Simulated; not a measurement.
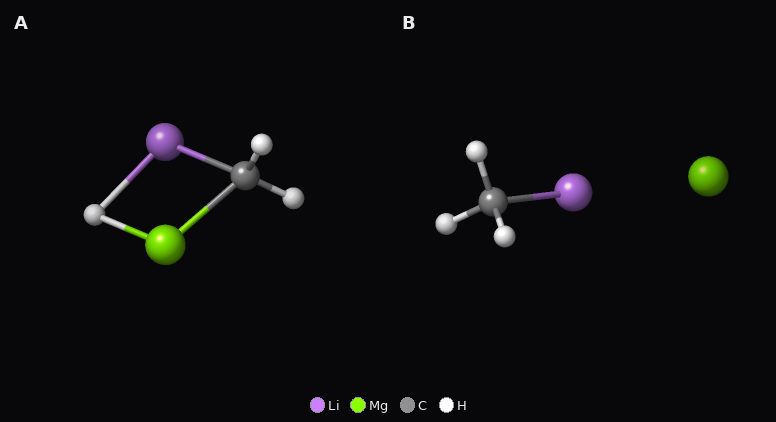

2 stationary structures of one formula. Geometries: PBE0-D4/def2-TZVP. Electronic energies: RHF-CCSD(T) (frozen core)/def2-TZVPP, without zero-point energy. No frequency run is at hand to confirm each as a minimum.

**Which structure is the most stable?**

B is lowest; A lies 71.9 kJ/mol above it (Cs).

Give E(B) − E(A) in kJ/mol at these levels too: B3LYP-D4/def2-TZVPP; RHF-CCSD(T) (frozen core)/def2-TZVPP; PBE-D4/def2-TZVPP; PBE0-D4/def2-TZVPP; ωB97M-V/def2-TZVPP; r2SCAN-D4/def2-TZVPP; PBE0-D4/def2-TZVP.

```
                               level  E(B) − E(A) (kJ/mol)
                 B3LYP-D4/def2-TZVPP                 −73.0
RHF-CCSD(T) (frozen core)/def2-TZVPP                 −71.9
                   PBE-D4/def2-TZVPP                 −60.9
                  PBE0-D4/def2-TZVPP                 −71.7
                  ωB97M-V/def2-TZVPP                 −85.4
                r2SCAN-D4/def2-TZVPP                 −47.9
                   PBE0-D4/def2-TZVP                 −71.7
```

Run times: 14 timed runs behind this (inputs of 6 atoms) took 1 to 10 s of wall time each (median 2.1 s), on 2 threads of Arm Neoverse V1. Among them: PBE-D4/def2-TZVPP (2 runs), 1 to 1.1 s each; CCSD(T)/def2-TZVPP (2 runs), 9 to 10 s each. Each time covers all that its run computed. The hosts were shared with other jobs. The program was a development build.
